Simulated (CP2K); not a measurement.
**TiICl3 (SMILES [Cl][Ti]([Cl])([Cl])[I]): IPEA1-xTB**

Aim: the energy difference between two shapes of TiICl3 at IPEA1-xTB, from 2 runs. 

The calculation is run with CP2K 2026.2.

6 further runs of the same task are left out: 1 that didn't finish, 5 set aside as unsound or not needed.

## (1) The structure to begin with

TiICl3 has 5 atoms, charge 0, and is taken as a singlet. As SMILES, `[Cl][Ti]([Cl])([Cl])[I]`. The shape comes from a force field and isn't a relaxed structure.

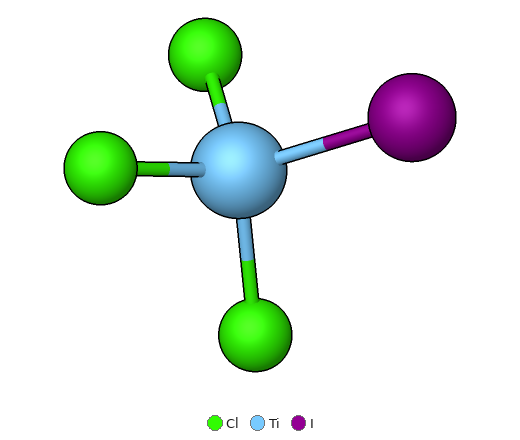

The structure, seen from a chosen angle (chlorine green, titanium blue, iodine purple).

## (2) A single-point energy at IPEA1-xTB

job.inp

```
&GLOBAL
    PROJECT job
    RUN_TYPE ENERGY
    PRINT_LEVEL MEDIUM
&END

&FORCE_EVAL
    METHOD QS
    &DFT
        CHARGE 0
        MULTIPLICITY 1
        # Quickstep
        &QS
            METHOD XTB
            EPS_DEFAULT 1.0E-10
            &XTB
                GFN_TYPE TBLITE
                &TBLITE
                    METHOD IPEA1
                &END
                CHECK_ATOMIC_CHARGES F
            &END
        &END
        &POISSON
            PERIODIC NONE
            POISSON_SOLVER ANALYTIC
        &END
        &SCF
            SCF_GUESS ATOMIC
            EPS_SCF 1.0E-07
            MAX_SCF 150
            ADDED_MOS 2
            &DIAGONALIZATION
                ALGORITHM STANDARD
            &END
            &MIXING
                METHOD DIRECT_P_MIXING
                ALPHA 0.4
            &END
            &SMEAR ON
                METHOD FERMI_DIRAC
                ELECTRONIC_TEMPERATURE [K] 300
            &END
        &END
        &PRINT
            &MOMENTS
                PERIODIC F
                REFERENCE COM
                MAX_MOMENT 1
            &END
            &MO ON
                ENERGIES T
                OCCUPATION_NUMBERS T
                NDIGITS 6
                &EACH
                    QS_SCF 0
                &END
                ADD_LAST NUMERIC
            &END
            &HIRSHFELD OFF
            &END
        &END
    &END
    &SUBSYS
        # box in angstrom
        &CELL
            ABC [angstrom] 15.3 15.9 15.7
            PERIODIC NONE
        &END
        &COORD
            Cl    -1.046200    -0.489900     2.059100
            Ti    -0.006000    -0.082900     0.014600
            Cl     2.215000    -0.668400     0.210400
            Cl    -0.923300    -1.371800    -1.651900
            I     -0.189700     2.539300    -0.673500
        &END
        &TOPOLOGY
            &CENTER_COORDINATES
            &END
        &END
    &END
&END
```

Command:

```console
$ OMP_NUM_THREADS=1 cp2k.psmp -i job.inp -o job.out
```

Standard output:

```text
CP2K| version string:                                       CP2K version 2026.2
[...]
 GLOBAL| Method name                                                        CP2K
[...]
 GLOBAL| Run type                                                         ENERGY
[...]
                             - Atoms:                                          5
[...]
                             - Spherical basis functions:                     45
[...]
 Number of electrons:                                                         32
[...]
  *** SCF run converged in    39 steps ***
[...]
  Fermi energy:                                                -0.39228920337601
[...]
 TB_DIPOLE| Moment [Debye]         -0.33085241       3.47098389      -1.04590429
 TB_DIPOLE| Derivative [a.u.]       0.00000000       0.00000000       0.00000000
[...]
 ENERGY| Total FORCE_EVAL ( QS ) energy [hartree]            -18.468888408292052
[...]
```

Wall time 0.51 s (1 thread of Arm Neoverse N1, shared host); peak memory 0.14 GiB.

## (3) The distorted shape

molecule.inp

```
&GLOBAL
   PROJECT_NAME molecule
   RUN_TYPE ENERGY
   PRINT_LEVEL MEDIUM
&END

&FORCE_EVAL
   METHOD QS
   &DFT
      &QS
         METHOD XTB
         EPS_DEFAULT 1.0E-10
         &XTB
            GFN_TYPE TBLITE
            &TBLITE
               METHOD IPEA1
            &END
            CHECK_ATOMIC_CHARGES F
         &END
      &END
      &POISSON
         PERIODIC NONE
         POISSON_SOLVER ANALYTIC
      &END
      ! self-consistent field
      &SCF
         SCF_GUESS ATOMIC
         EPS_SCF 1.0E-07
         MAX_SCF 150
         ADDED_MOS 2
         &DIAGONALIZATION
            ALGORITHM STANDARD
         &END
         &MIXING
            METHOD DIRECT_P_MIXING
            ALPHA 0.4
         &END
         &SMEAR ON
            METHOD FERMI_DIRAC
            ELECTRONIC_TEMPERATURE [K] 300
         &END
      &END
      ! extra output
      &PRINT
         &MOMENTS
            PERIODIC F
            REFERENCE COM
            MAX_MOMENT 1
         &END
         &MO ON
            ENERGIES T
            OCCUPATION_NUMBERS T
            NDIGITS 6
            &EACH
               QS_SCF 0
            &END
            ADD_LAST NUMERIC
         &END
         &HIRSHFELD OFF
         &END
      &END
   &END
   &SUBSYS
      ! box in angstrom
      &CELL
         ABC 15.1 16 15.7
         PERIODIC NONE
      &END
      &COORD
         Cl    -0.955398    -0.483764     2.036460
         Ti     0.009112    -0.071422    -0.012103
         Cl     2.160625    -0.696331     0.246993
         Cl    -0.822729    -1.355005    -1.645729
         I     -0.253408     2.605736    -0.578976
      &END
      &TOPOLOGY
         &CENTER_COORDINATES
         &END
      &END
   &END
&END
```

Command:

```console
$ OMP_NUM_THREADS=1 cp2k.psmp -i molecule.inp -o molecule.out
```

Standard output:

```text
CP2K| version string:                                       CP2K version 2026.2
[...]
 GLOBAL| Method name                                                        CP2K
[...]
 GLOBAL| Run type                                                         ENERGY
[...]
                             - Atoms:                                          5
[...]
                             - Spherical basis functions:                     45
[...]
 Number of electrons:                                                         32
[...]
  *** SCF run converged in    37 steps ***
[...]
  Fermi energy:                                                -0.38587718705545
[...]
 TB_DIPOLE| Moment [Debye]         -0.37971699       3.21032714      -1.28299237
 TB_DIPOLE| Derivative [a.u.]       0.00000000       0.00000000       0.00000000
[...]
 ENERGY| Total FORCE_EVAL ( QS ) energy [hartree]            -18.472999821988726
[...]
```

It took 0.5 s on 1 thread of Arm Neoverse N1, shared host; peak memory 0.14 GiB.

## (4) What came out

Level: IPEA1-xTB.

```
                                                  quantity         value
                                 first shape: total energy  -18.46889 Eh
    first shape: dipole moment (from atomic charges alone)        3.64 D
                                  first shape: HOMO energy     -12.17 eV
                                  first shape: LUMO energy      -9.79 eV
                                first shape: HOMO–LUMO gap       2.39 eV
                             distorted shape: total energy  -18.47300 Eh
distorted shape: dipole moment (from atomic charges alone)        3.48 D
                              distorted shape: HOMO energy     -11.95 eV
                              distorted shape: LUMO energy      -9.62 eV
                            distorted shape: HOMO–LUMO gap       2.33 eV
                    energy change with the atoms displaced     -0.112 eV
```

With the atoms displaced the energy falls by 0.11 eV (2.6 kcal/mol). The first shape isn't relaxed at this level, so the change isn't measured from a minimum. The dipole (first shape) comes from point charges on the atoms alone, without atomic dipoles, so it is partial. The dipole (distorted shape) comes from point charges on the atoms alone, without atomic dipoles, so it is partial.
